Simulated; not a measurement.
# BrClH5NO2Zr: the cost of one run

Program: an electronic-structure code. Level of theory: RHF/def2-SVP. These are calculated values, not measurements.

### 1 The structure to begin with

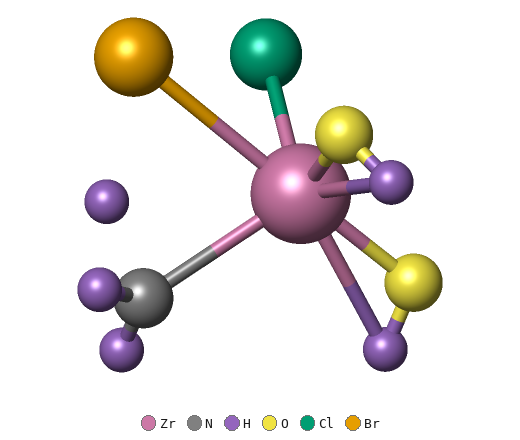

The starting structure, seen from a chosen angle (zirconium pink, nitrogen grey, hydrogen purple, oxygen yellow, chlorine teal, bromine amber).

As a file:

```xyz
11

Zr    0.0000    0.0000    0.0000
N     0.0000    0.0000    2.5600
H    -0.8770   -0.2713    3.0900
H     0.8770    0.2713    3.0900
O     1.9520    0.0000   -0.6893
H     2.2684   -0.9521   -0.8060
Cl   -1.1869    2.0563   -0.8392
O    -0.9750   -1.6891   -0.6893
H    -1.4296   -2.1548    0.0831
Br    1.1246    2.6154    0.9460
H     0.5490    1.2767    2.2892
```

### 2 A restrained relaxation towards end A

Springs on the bonds that form and break draw the guess towards this end; the thresholds are loose.

Input file input.yaml:

```yaml
crystal:
  periodic: [false, false, false]
  atoms:
    - { symbol: Zr, position_ang: [0.0, 0.0, 0.0] }
    - { symbol: "N", position_ang: [0.0, 0.0, 2.56] }
    - { symbol: H, position_ang: [-0.877, -0.2713, 3.09] }
    - { symbol: H, position_ang: [0.877, 0.2713, 3.09] }
    - { symbol: O, position_ang: [1.952, 0.0, -0.6893] }
    - { symbol: H, position_ang: [2.2684, -0.9521, -0.806] }
    - { symbol: Cl, position_ang: [-1.1869, 2.0563, -0.8392] }
    - { symbol: O, position_ang: [-0.975, -1.6891, -0.6893] }
    - { symbol: H, position_ang: [-1.4296, -2.1548, 0.0831] }
    - { symbol: Br, position_ang: [1.1246, 2.6154, 0.946] }
    - { symbol: H, position_ang: [0.549, 1.2767, 2.2892] }
basis:
  gaussian: { orbitals: def2-SVP }
hamiltonian:
  xc: hf
relax:
  f_tol: 0.15
  max_steps: 25
  restrain:
    - { distance: [0, 9], at: 3.9, k: 30.0 }
    - { distance: [10, 1], at: 2.26, k: 30.0 }
    - { distance: [0, 1], at: 2.21, k: 30.0 }
    - { distance: [10, 9], at: 1.55, k: 30.0 }
```

Run with:

```console
$ dft run input.yaml --threads 4 --pin off --max-ram 5120MiB --backend cpu --events-out ev --progress --plain --runs-dir out
```

Q: Estimate wall time and peak memory on 4 threads of Arm Neoverse V1, shared host.

About 37 s, with a peak of 0.47 GiB.
